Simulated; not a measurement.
Run report: SiH4S2, molecular dynamics (part 1 of 3)

SiH4S2, computed with RKS PBE-D4/def2-TZVP.

It belongs to a series of runs on one base structure; here: dynamics from the highest image of the converged band. Figures and captions count atoms from 1; the log counts them from 0 in places.

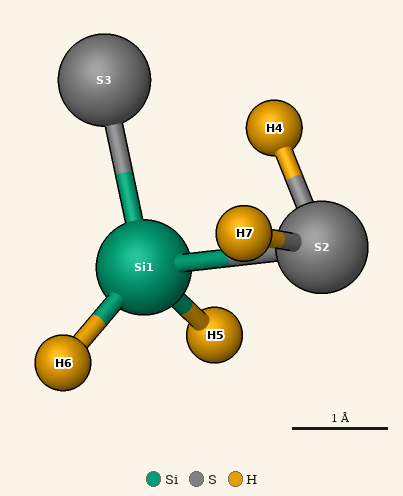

Figure 1. The structure as given in the input (ball-and-stick view, seen at a tilt; atoms are numbered from 1 in the order of the input). Bond lengths as drawn: H–S 1.36 to 1.45 Å, H–Si 1.50 Å and S–Si 2.02 to 2.41 Å.

### The input
```yaml
crystal:
  periodic: [false, false, false]
  atoms:
    - { symbol: Si, position_ang: [-0.527201, -0.187865, 0.719063] }
    - { symbol: S, position_ang: [1.029447, -0.496107, -1.098261] }
    - { symbol: S, position_ang: [-1.541455, 1.326445, -0.142884] }
    - { symbol: H, position_ang: [-0.083179, 0.393098, -1.390179] }
    - { symbol: H, position_ang: [-1.039684, -1.595792, 0.737869] }
    - { symbol: H, position_ang: [0.399286, -0.015094, 1.8851] }
    - { symbol: H, position_ang: [1.762886, 0.575316, -0.710606] }
basis:
  gaussian: { orbitals: def2-TZVP }
hamiltonian:
  xc: pbe
  dispersion: d4
md:
  timestep: 0.5
  n_steps: 200
  ensemble: nve
  temperature: 100.0
  initial_velocities: maxwell_boltzmann
  seed: 11247
```

Run as:
```bash
dft run input.yaml --threads 4 --pin off --max-ram 5120MiB --backend cpu --events-out ev --progress --plain --runs-dir out
```

### Log
```
Engine: dft, aarch64-unknown-linux-gnu
Functional definition: PBE
  parameter kappa = 0.804
  parameter beta = 0.06672455060314922
  exchange = pbe_x(kappa = kappa, mu = beta*pi^2/3)
  correlation = pbe_c(beta = beta)
950 factors; their error is unknown
mean field evaluation 1: about -29598.6164 eV, gradient 2.8e1 eV
mean field evaluation 2: about -29590.1437 eV, gradient 5.7e1 eV
mean field evaluation 4: about -29601.0483 eV, gradient 5.9e0 eV
mean field evaluation 8: about -29601.1452 eV, gradient 1.2e-1 eV
mean field evaluation 16: about -29601.1311 eV, gradient 1.0e-4 eV
mean field -29601.13112578 eV, -1087.8215045052 hartree, gradient 5.4e-5 eV, S^2 0.000000; 0 other end points of the search recorded, 0 dependent functions left out
the calculation of the forces begins
reference -29601.13116096 eV, -1087.8215057978 hartree; 25, 25 occupied and 110, 110 virtual orbitals, 950 factors
md step     0: t =     0.00 fs  T =   100.0 K  F+E_penalty+E_count = -29601.31326508 eV  E_kin = 0.064630 eV  conserved = -29601.24863508 eV  (28 SCF iters)
these checks for a lower state are left out or cut short: starts, cluster_reference, orbital_swaps, neighbouring_geometries, increment
950 factors; their error is unknown
mean field -29601.13080661 eV, -1087.8214927758 hartree, gradient 1.4e-5 eV, S^2 0.000000; 0 other end points of the search recorded, 0 dependent functions left out
the calculation of the forces begins
reference -29601.13084179 eV, -1087.8214940685 hartree; 25, 25 occupied and 110, 110 virtual orbitals, 950 factors
md step     1: t =     0.50 fs  T =    99.5 K  F+E_penalty+E_count = -29601.31296077 eV  E_kin = 0.064327 eV  conserved = -29601.24863401 eV  (30 SCF iters)
[... from here on the SCF iterations and repeated set-up lines of each step are left out, up to the last step ...]
md step     2: t =     1.00 fs  T =    98.3 K  F+E_penalty+E_count = -29601.31218453 eV  E_kin = 0.063554 eV  conserved = -29601.24863066 eV  (30 SCF iters)
md step     3: t =     1.50 fs  T =    96.5 K  F+E_penalty+E_count = -29601.31098936 eV  E_kin = 0.062364 eV  conserved = -29601.24862551 eV  (30 SCF iters)
md step     4: t =     2.00 fs  T =    94.1 K  F+E_penalty+E_count = -29601.30945668 eV  E_kin = 0.060837 eV  conserved = -29601.24861930 eV  (30 SCF iters)
md step     5: t =     2.50 fs  T =    91.4 K  F+E_penalty+E_count = -29601.30768476 eV  E_kin = 0.059072 eV  conserved = -29601.24861289 eV  (24 SCF iters)
md step     6: t =     3.00 fs  T =    88.5 K  F+E_penalty+E_count = -29601.30577518 eV  E_kin = 0.057168 eV  conserved = -29601.24860709 eV  (24 SCF iters)
md step     7: t =     3.50 fs  T =    85.4 K  F+E_penalty+E_count = -29601.30381991 eV  E_kin = 0.055217 eV  conserved = -29601.24860256 eV  (24 SCF iters)
md step     8: t =     4.00 fs  T =    82.5 K  F+E_penalty+E_count = -29601.30189117 eV  E_kin = 0.053292 eV  conserved = -29601.24859963 eV  (24 SCF iters)
md step     9: t =     4.50 fs  T =    79.6 K  F+E_penalty+E_count = -29601.30003585 eV  E_kin = 0.051438 eV  conserved = -29601.24859833 eV  (24 SCF iters)
md step    10: t =     5.00 fs  T =    76.9 K  F+E_penalty+E_count = -29601.29827523 eV  E_kin = 0.049677 eV  conserved = -29601.24859835 eV  (24 SCF iters)
md step    11: t =     5.50 fs  T =    74.3 K  F+E_penalty+E_count = -29601.29660973 eV  E_kin = 0.048011 eV  conserved = -29601.24859916 eV  (24 SCF iters)
md step    12: t =     6.00 fs  T =    71.8 K  F+E_penalty+E_count = -29601.29502739 eV  E_kin = 0.046427 eV  conserved = -29601.24860011 eV  (24 SCF iters)
md step    13: t =     6.50 fs  T =    69.5 K  F+E_penalty+E_count = -29601.29351393 eV  E_kin = 0.044913 eV  conserved = -29601.24860058 eV  (24 SCF iters)
md step    14: t =     7.00 fs  T =    67.2 K  F+E_penalty+E_count = -29601.29206239 eV  E_kin = 0.043462 eV  conserved = -29601.24860017 eV  (24 SCF iters)
md step    15: t =     7.50 fs  T =    65.1 K  F+E_penalty+E_count = -29601.29067980 eV  E_kin = 0.042081 eV  conserved = -29601.24859868 eV  (24 SCF iters)
md step    16: t =     8.00 fs  T =    63.1 K  F+E_penalty+E_count = -29601.28938994 eV  E_kin = 0.040794 eV  conserved = -29601.24859626 eV  (24 SCF iters)
md step    17: t =     8.50 fs  T =    61.3 K  F+E_penalty+E_count = -29601.28823145 eV  E_kin = 0.039638 eV  conserved = -29601.24859328 eV  (24 SCF iters)
md step    18: t =     9.00 fs  T =    59.8 K  F+E_penalty+E_count = -29601.28725196 eV  E_kin = 0.038662 eV  conserved = -29601.24859028 eV  (24 SCF iters)
md step    19: t =     9.50 fs  T =    58.7 K  F+E_penalty+E_count = -29601.28649992 eV  E_kin = 0.037912 eV  conserved = -29601.24858780 eV  (24 SCF iters)
md step    20: t =    10.00 fs  T =    57.9 K  F+E_penalty+E_count = -29601.28601591 eV  E_kin = 0.037430 eV  conserved = -29601.24858622 eV  (24 SCF iters)
md step    21: t =    10.50 fs  T =    57.6 K  F+E_penalty+E_count = -29601.28582567 eV  E_kin = 0.037240 eV  conserved = -29601.24858590 eV  (24 SCF iters)
md step    22: t =    11.00 fs  T =    57.8 K  F+E_penalty+E_count = -29601.28593555 eV  E_kin = 0.037349 eV  conserved = -29601.24858686 eV  (28 SCF iters)
md step    23: t =    11.50 fs  T =    58.4 K  F+E_penalty+E_count = -29601.28633187 eV  E_kin = 0.037743 eV  conserved = -29601.24858892 eV  (24 SCF iters)
md step    24: t =    12.00 fs  T =    59.4 K  F+E_penalty+E_count = -29601.28698335 eV  E_kin = 0.038392 eV  conserved = -29601.24859180 eV  (24 SCF iters)
md step    25: t =    12.50 fs  T =    60.7 K  F+E_penalty+E_count = -29601.28784586 eV  E_kin = 0.039251 eV  conserved = -29601.24859510 eV  (24 SCF iters)
md step    26: t =    13.00 fs  T =    62.3 K  F+E_penalty+E_count = -29601.28886819 eV  E_kin = 0.040270 eV  conserved = -29601.24859843 eV  (24 SCF iters)
md step    27: t =    13.50 fs  T =    64.1 K  F+E_penalty+E_count = -29601.28999803 eV  E_kin = 0.041396 eV  conserved = -29601.24860157 eV  (24 SCF iters)
md step    28: t =    14.00 fs  T =    65.9 K  F+E_penalty+E_count = -29601.29118651 eV  E_kin = 0.042582 eV  conserved = -29601.24860439 eV  (24 SCF iters)
md step    29: t =    14.50 fs  T =    67.7 K  F+E_penalty+E_count = -29601.29239133 eV  E_kin = 0.043785 eV  conserved = -29601.24860650 eV  (24 SCF iters)
md step    30: t =    15.00 fs  T =    69.6 K  F+E_penalty+E_count = -29601.29357938 eV  E_kin = 0.044971 eV  conserved = -29601.24860800 eV  (24 SCF iters)
md step    31: t =    15.50 fs  T =    71.4 K  F+E_penalty+E_count = -29601.29472711 eV  E_kin = 0.046118 eV  conserved = -29601.24860891 eV  (24 SCF iters)
md step    32: t =    16.00 fs  T =    73.0 K  F+E_penalty+E_count = -29601.29582069 eV  E_kin = 0.047211 eV  conserved = -29601.24860923 eV  (24 SCF iters)
md step    33: t =    16.50 fs  T =    74.7 K  F+E_penalty+E_count = -29601.29685578 eV  E_kin = 0.048247 eV  conserved = -29601.24860903 eV  (23 SCF iters)
md step    34: t =    17.00 fs  T =    76.2 K  F+E_penalty+E_count = -29601.29783682 eV  E_kin = 0.049229 eV  conserved = -29601.24860826 eV  (24 SCF iters)
md step    35: t =    17.50 fs  T =    77.6 K  F+E_penalty+E_count = -29601.29877665 eV  E_kin = 0.050170 eV  conserved = -29601.24860705 eV  (23 SCF iters)
md step    36: t =    18.00 fs  T =    79.0 K  F+E_penalty+E_count = -29601.29969539 eV  E_kin = 0.051090 eV  conserved = -29601.24860543 eV  (23 SCF iters)
md step    37: t =    18.50 fs  T =    80.5 K  F+E_penalty+E_count = -29601.30061942 eV  E_kin = 0.052016 eV  conserved = -29601.24860353 eV  (23 SCF iters)
md step    38: t =    19.00 fs  T =    82.0 K  F+E_penalty+E_count = -29601.30157970 eV  E_kin = 0.052978 eV  conserved = -29601.24860149 eV  (23 SCF iters)
md step    39: t =    19.50 fs  T =    83.6 K  F+E_penalty+E_count = -29601.30260966 eV  E_kin = 0.054010 eV  conserved = -29601.24859946 eV  (23 SCF iters)
md step    40: t =    20.00 fs  T =    85.3 K  F+E_penalty+E_count = -29601.30374243 eV  E_kin = 0.055145 eV  conserved = -29601.24859766 eV  (23 SCF iters)
md step    41: t =    20.50 fs  T =    87.3 K  F+E_penalty+E_count = -29601.30500761 eV  E_kin = 0.056411 eV  conserved = -29601.24859629 eV  (24 SCF iters)
md step    42: t =    21.00 fs  T =    89.5 K  F+E_penalty+E_count = -29601.30642771 eV  E_kin = 0.057832 eV  conserved = -29601.24859559 eV  (24 SCF iters)
md step    43: t =    21.50 fs  T =    91.9 K  F+E_penalty+E_count = -29601.30801479 eV  E_kin = 0.059419 eV  conserved = -29601.24859570 eV  (30 SCF iters)
md step    44: t =    22.00 fs  T =    94.6 K  F+E_penalty+E_count = -29601.30976785 eV  E_kin = 0.061171 eV  conserved = -29601.24859670 eV  (30 SCF iters)
md step    45: t =    22.50 fs  T =    97.6 K  F+E_penalty+E_count = -29601.31167167 eV  E_kin = 0.063073 eV  conserved = -29601.24859854 eV  (29 SCF iters)
md step    46: t =    23.00 fs  T =   100.7 K  F+E_penalty+E_count = -29601.31369768 eV  E_kin = 0.065097 eV  conserved = -29601.24860101 eV  (30 SCF iters)
md step    47: t =    23.50 fs  T =   104.0 K  F+E_penalty+E_count = -29601.31580718 eV  E_kin = 0.067203 eV  conserved = -29601.24860379 eV  (30 SCF iters)
md step    48: t =    24.00 fs  T =   107.3 K  F+E_penalty+E_count = -29601.31795654 eV  E_kin = 0.069350 eV  conserved = -29601.24860653 eV  (30 SCF iters)
md step    49: t =    24.50 fs  T =   110.6 K  F+E_penalty+E_count = -29601.32010347 eV  E_kin = 0.071495 eV  conserved = -29601.24860876 eV  (30 SCF iters)
md step    50: t =    25.00 fs  T =   113.9 K  F+E_penalty+E_count = -29601.32221353 eV  E_kin = 0.073603 eV  conserved = -29601.24861014 eV  (30 SCF iters)
md step    51: t =    25.50 fs  T =   117.1 K  F+E_penalty+E_count = -29601.32426521 eV  E_kin = 0.075655 eV  conserved = -29601.24861055 eV  (30 SCF iters)
md step    52: t =    26.00 fs  T =   120.1 K  F+E_penalty+E_count = -29601.32625232 eV  E_kin = 0.077642 eV  conserved = -29601.24861008 eV  (30 SCF iters)
md step    53: t =    26.50 fs  T =   123.1 K  F+E_penalty+E_count = -29601.32818293 eV  E_kin = 0.079574 eV  conserved = -29601.24860891 eV  (30 SCF iters)
md step    54: t =    27.00 fs  T =   126.1 K  F+E_penalty+E_count = -29601.33007544 eV  E_kin = 0.081468 eV  conserved = -29601.24860754 eV  (30 SCF iters)
md step    55: t =    27.50 fs  T =   129.0 K  F+E_penalty+E_count = -29601.33195128 eV  E_kin = 0.083345 eV  conserved = -29601.24860650 eV  (30 SCF iters)
md step    56: t =    28.00 fs  T =   131.9 K  F+E_penalty+E_count = -29601.33382656 eV  E_kin = 0.085220 eV  conserved = -29601.24860630 eV  (29 SCF iters)
md step    57: t =    28.50 fs  T =   134.8 K  F+E_penalty+E_count = -29601.33570391 eV  E_kin = 0.087097 eV  conserved = -29601.24860731 eV  (29 SCF iters)
md step    58: t =    29.00 fs  T =   137.6 K  F+E_penalty+E_count = -29601.33756663 eV  E_kin = 0.088957 eV  conserved = -29601.24860969 eV  (29 SCF iters)
md step    59: t =    29.50 fs  T =   140.4 K  F+E_penalty+E_count = -29601.33937676 eV  E_kin = 0.090764 eV  conserved = -29601.24861323 eV  (29 SCF iters)
md step    60: t =    30.00 fs  T =   143.1 K  F+E_penalty+E_count = -29601.34107816 eV  E_kin = 0.092461 eV  conserved = -29601.24861744 eV  (30 SCF iters)
md step    61: t =    30.50 fs  T =   145.4 K  F+E_penalty+E_count = -29601.34260468 eV  E_kin = 0.093983 eV  conserved = -29601.24862155 eV  (30 SCF iters)
md step    62: t =    31.00 fs  T =   147.4 K  F+E_penalty+E_count = -29601.34389218 eV  E_kin = 0.095268 eV  conserved = -29601.24862462 eV  (30 SCF iters)
md step    63: t =    31.50 fs  T =   149.0 K  F+E_penalty+E_count = -29601.34489272 eV  E_kin = 0.096267 eV  conserved = -29601.24862592 eV  (30 SCF iters)
md step    64: t =    32.00 fs  T =   150.0 K  F+E_penalty+E_count = -29601.34558722 eV  E_kin = 0.096962 eV  conserved = -29601.24862485 eV  (30 SCF iters)
md step    65: t =    32.50 fs  T =   150.7 K  F+E_penalty+E_count = -29601.34599447 eV  E_kin = 0.097373 eV  conserved = -29601.24862125 eV  (29 SCF iters)
md step    66: t =    33.00 fs  T =   150.9 K  F+E_penalty+E_count = -29601.34617368 eV  E_kin = 0.097558 eV  conserved = -29601.24861538 eV  (30 SCF iters)
md step    67: t =    33.50 fs  T =   151.0 K  F+E_penalty+E_count = -29601.34621964 eV  E_kin = 0.097612 eV  conserved = -29601.24860802 eV  (30 SCF iters)
md step    68: t =    34.00 fs  T =   151.1 K  F+E_penalty+E_count = -29601.34625071 eV  E_kin = 0.097650 eV  conserved = -29601.24860022 eV  (30 SCF iters)
md step    69: t =    34.50 fs  T =   151.3 K  F+E_penalty+E_count = -29601.34639189 eV  E_kin = 0.097799 eV  conserved = -29601.24859319 eV  (30 SCF iters)
md step    70: t =    35.00 fs  T =   151.9 K  F+E_penalty+E_count = -29601.34675597 eV  E_kin = 0.098168 eV  conserved = -29601.24858800 eV  (30 SCF iters)
md step    71: t =    35.50 fs  T =   152.9 K  F+E_penalty+E_count = -29601.34742656 eV  E_kin = 0.098841 eV  conserved = -29601.24858538 eV  (29 SCF iters)
md step    72: t =    36.00 fs  T =   154.5 K  F+E_penalty+E_count = -29601.34844633 eV  E_kin = 0.099861 eV  conserved = -29601.24858563 eV  (29 SCF iters)
md step    73: t =    36.50 fs  T =   156.6 K  F+E_penalty+E_count = -29601.34981253 eV  E_kin = 0.101224 eV  conserved = -29601.24858850 eV  (30 SCF iters)
md step    74: t =    37.00 fs  T =   159.2 K  F+E_penalty+E_count = -29601.35148063 eV  E_kin = 0.102887 eV  conserved = -29601.24859332 eV  (30 SCF iters)
md step    75: t =    37.50 fs  T =   162.1 K  F+E_penalty+E_count = -29601.35337495 eV  E_kin = 0.104776 eV  conserved = -29601.24859912 eV  (30 SCF iters)
md step    76: t =    38.00 fs  T =   165.2 K  F+E_penalty+E_count = -29601.35540406 eV  E_kin = 0.106799 eV  conserved = -29601.24860482 eV  (30 SCF iters)
md step    77: t =    38.50 fs  T =   168.4 K  F+E_penalty+E_count = -29601.35747770 eV  E_kin = 0.108868 eV  conserved = -29601.24860947 eV  (30 SCF iters)
md step    78: t =    39.00 fs  T =   171.6 K  F+E_penalty+E_count = -29601.35952203 eV  E_kin = 0.110910 eV  conserved = -29601.24861239 eV  (30 SCF iters)
md step    79: t =    39.50 fs  T =   174.7 K  F+E_penalty+E_count = -29601.36149024 eV  E_kin = 0.112877 eV  conserved = -29601.24861335 eV  (30 SCF iters)
md step    80: t =    40.00 fs  T =   177.6 K  F+E_penalty+E_count = -29601.36336682 eV  E_kin = 0.114754 eV  conserved = -29601.24861246 eV  (30 SCF iters)
md step    81: t =    40.50 fs  T =   180.3 K  F+E_penalty+E_count = -29601.36516492 eV  E_kin = 0.116555 eV  conserved = -29601.24861032 eV  (29 SCF iters)
md step    82: t =    41.00 fs  T =   183.1 K  F+E_penalty+E_count = -29601.36691740 eV  E_kin = 0.118310 eV  conserved = -29601.24860779 eV  (30 SCF iters)
md step    83: t =    41.50 fs  T =   185.8 K  F+E_penalty+E_count = -29601.36866369 eV  E_kin = 0.120058 eV  conserved = -29601.24860576 eV  (30 SCF iters)
md step    84: t =    42.00 fs  T =   188.5 K  F+E_penalty+E_count = -29601.37043541 eV  E_kin = 0.121830 eV  conserved = -29601.24860507 eV  (30 SCF iters)
md step    85: t =    42.50 fs  T =   191.3 K  F+E_penalty+E_count = -29601.37224378 eV  E_kin = 0.123638 eV  conserved = -29601.24860617 eV  (30 SCF iters)
md step    86: t =    43.00 fs  T =   194.1 K  F+E_penalty+E_count = -29601.37407197 eV  E_kin = 0.125463 eV  conserved = -29601.24860914 eV  (30 SCF iters)
md step    87: t =    43.50 fs  T =   196.9 K  F+E_penalty+E_count = -29601.37587394 eV  E_kin = 0.127260 eV  conserved = -29601.24861362 eV  (30 SCF iters)
md step    88: t =    44.00 fs  T =   199.5 K  F+E_penalty+E_count = -29601.37758042 eV  E_kin = 0.128962 eV  conserved = -29601.24861887 eV  (30 SCF iters)
md step    89: t =    44.50 fs  T =   201.9 K  F+E_penalty+E_count = -29601.37911041 eV  E_kin = 0.130486 eV  conserved = -29601.24862395 eV  (30 SCF iters)
md step    90: t =    45.00 fs  T =   203.9 K  F+E_penalty+E_count = -29601.38038595 eV  E_kin = 0.131758 eV  conserved = -29601.24862792 eV  (30 SCF iters)
```

Cost: the PBE-D4/def2-TZVP dynamics run behind this (7 atoms in its input) took 5 min of wall time on 4 threads of Arm Neoverse N1, with a peak memory of 0.17 GiB. The host was shared, and the program was a development build.
